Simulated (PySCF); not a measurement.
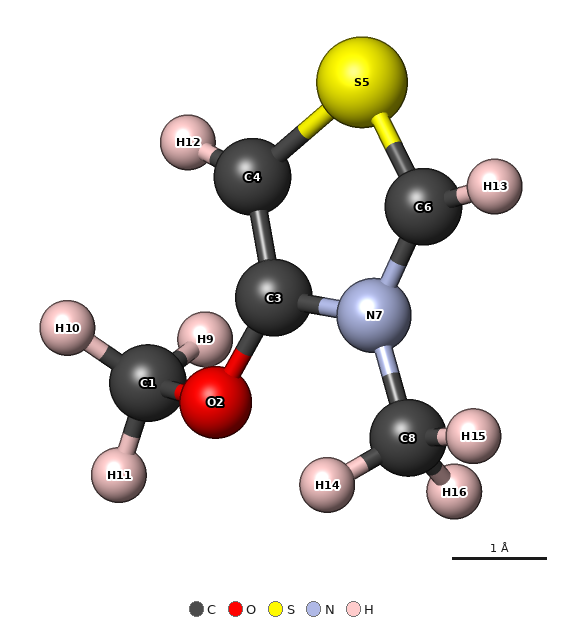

Fig. 1: The structure (ball-and-stick view, seen at a tilt; atoms are numbered from 1 in the order of the input). Bond lengths as drawn: C–C 1.36 Å, C–H 1.05 to 1.18 Å, C–N 1.33 to 1.43 Å, C–O 1.35 to 1.38 Å and C–S 1.68 to 1.74 Å.

## C5H8NOS (charge +1): NMR shielding calculation

- system: C5H8NOS, charge +1, SMILES COc1csc[n+]1C
- method: GIAO PBE0/pcSseg-1 NMR shielding, non-relativistic, gas phase (PySCF 2.14.0)

The geometry comes from this level: GFN2-xTB, MD frame at 250 fs, 200 K. It belongs to a series of runs on one base structure; here: MD frame at 250 fs, 200 K. Figures and captions count atoms from 1; the log counts them from 0 in places.

**The input**
```
{"job": {"kind": "nmr", "xc": "PBE0", "basis": "pcSseg-1", "pop": false}, "charge": 1, "multiplicity": 1}
C     -2.711900     0.000300     0.114900
O     -1.488400    -0.599400     0.324500
C     -0.457500     0.265800     0.174900
C     -0.478000     1.629500     0.156800
S      1.128400     2.208800    -0.171700
C      1.711400     0.634800    -0.198500
N      0.775300    -0.303100    -0.077100
C      0.927000    -1.722400    -0.118800
H     -2.819000     0.561500    -0.919800
H     -2.974500     0.671900     0.892500
H     -3.431000    -0.811000     0.101700
H     -1.313800     2.269300     0.224700
H      2.774700     0.538700    -0.288900
H      0.454200    -2.136700     0.731300
H      1.986800    -2.029600    -0.077800
H      0.512000    -2.165100    -1.029300
```

The first line tells a small driver script what to run in PySCF; the rest is the geometry in Å.

Machine: 1 CPU thread, shared host.

Command:
```bash
OMP_NUM_THREADS=1 python <driver script> task.json out
```

**What the program printed**
```
coarse grid: 14168 points
cycle   1  E = -722.5371379662  dE =  1.852e+00  |g| = 5.745e-01  |ddm| = 3.723e+00
cycle   2  E = -722.4161974741  dE =  1.209e-01  |g| = 9.644e-01  |ddm| = 1.215e+00
cycle   3  E = -722.6040863569  dE = -1.879e-01  |g| = 1.096e-01  |ddm| = 7.820e-01
cycle   4  E = -722.6060162973  dE = -1.930e-03  |g| = 6.087e-02  |ddm| = 1.530e-01
cycle   5  E = -722.6068892747  dE = -8.730e-04  |g| = 1.944e-02  |ddm| = 6.849e-02
cycle   6  E = -722.6069651762  dE = -7.590e-05  |g| = 6.286e-03  |ddm| = 1.840e-02
cycle   7  E = -722.6069738197  dE = -8.644e-06  |g| = 1.359e-03  |ddm| = 5.892e-03
final grid: 132968 points
cycle   8  E = -722.6663934856  dE = -4.167e-05  |g| = 1.312e-02  |ddm| = 3.567e-02
cycle   9  E = -722.6663398686  dE =  5.362e-05  |g| = 2.076e-02  |ddm| = 2.482e-02
cycle  10  E = -722.6664290368  dE = -8.917e-05  |g| = 1.842e-03  |ddm| = 1.661e-02
cycle  11  E = -722.6664297433  dE = -7.065e-07  |g| = 3.624e-04  |ddm| = 1.372e-03
cycle  12  E = -722.6664297633  dE = -2.008e-08  |g| = 1.844e-04  |ddm| = 3.703e-04
cycle  13  E = -722.6664297706  dE = -7.268e-09  |g| = 5.839e-05  |ddm| = 1.942e-04
cycle  14  E = -722.6664297715  dE = -8.763e-10  |g| = 2.199e-05  |ddm| = 8.343e-05
```

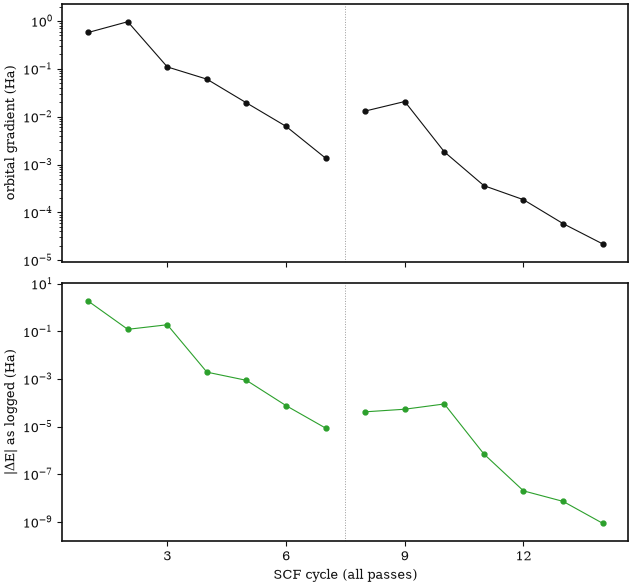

Fig. 2: Convergence of the self-consistent field: orbital gradient and size of the energy change against the SCF cycle. The dotted line marks the change from a coarse to the final integration grid. The first 7 cycles use a coarse grid, the final grid takes over at cycle 8, and the field converges after 14 cycles in all.

```
converged SCF energy = -722.6664297715

GIAO shielding tensors (ppm)
atom      isotropic    diamagn.    paramagn.     s11        s22        s33       span
  0 C      125.666     244.068    -118.402     91.314    107.402    178.283     86.969
  1 O      210.006     400.727    -190.721     67.945    255.195    306.878    238.933
  2 C       16.997     252.712    -235.715    -53.817     31.642     73.165    126.981
  3 C       75.789     263.668    -187.880     12.177     57.472    157.717    145.539
  4 S      215.612    1055.579    -839.967    -23.718    186.959    483.595    507.313
  5 C       23.786     253.989    -230.203    -75.866     15.539    131.685    207.551
  6 N       44.887     335.608    -290.720    -41.915     10.362    166.215    208.130
  7 C      151.440     244.656     -93.216    126.180    140.988    187.152     60.973
  8 H       26.251      26.781      -0.529     23.028     23.608     32.118      9.090
  9 H       27.911      28.950      -1.039     24.069     25.362     34.301     10.231
 10 H       26.737      26.942      -0.204     22.003     24.943     33.267     11.264
 11 H       24.767      32.033      -7.266     20.390     26.380     27.531      7.142
 12 H       22.813      28.403      -5.590     19.029     22.517     26.893      7.864
 13 H       28.096      29.886      -1.790     22.581     27.511     34.195     11.614
 14 H       27.130      27.023       0.108     21.794     26.089     33.508     11.713
 15 H       27.598      28.203      -0.605     22.888     25.354     34.551     11.663
```

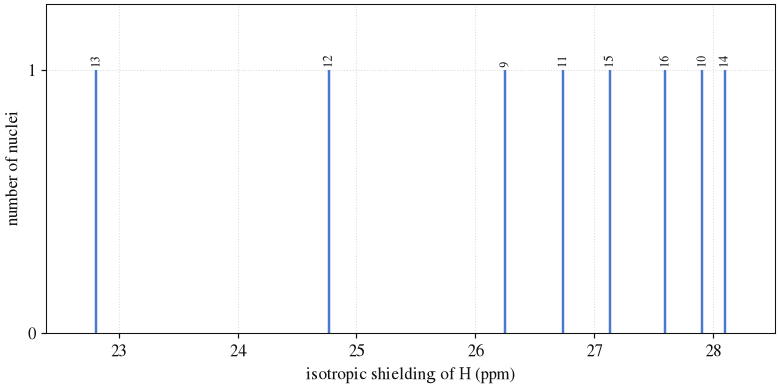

Fig. 3: Isotropic shieldings of the hydrogen nuclei in this fixed geometry, labelled by atom number; shielding grows to the right, so chemical shift grows to the left. The least shielded is H13 (22.8 ppm), the most shielded H14 (28.1 ppm).

**Results in brief**

| quantity | value |
| --- | --- |
| outcome | converged |
| total energy | −722.666430 hartree |
| HOMO | −11.98 eV |
| LUMO | −6.58 eV |
| isotropic shielding, C | 17.0 to 151.4 ppm |
| isotropic shielding, O | 210.0 ppm |
| isotropic shielding, S | 215.6 ppm |
| isotropic shielding, N | 44.9 ppm |
| isotropic shielding, H | 22.8 to 28.1 ppm |
| wall time | 40 s |
| peak memory | 0.83 GiB |

Hardware: one thread of AMD EPYC. The machine was shared with other jobs.
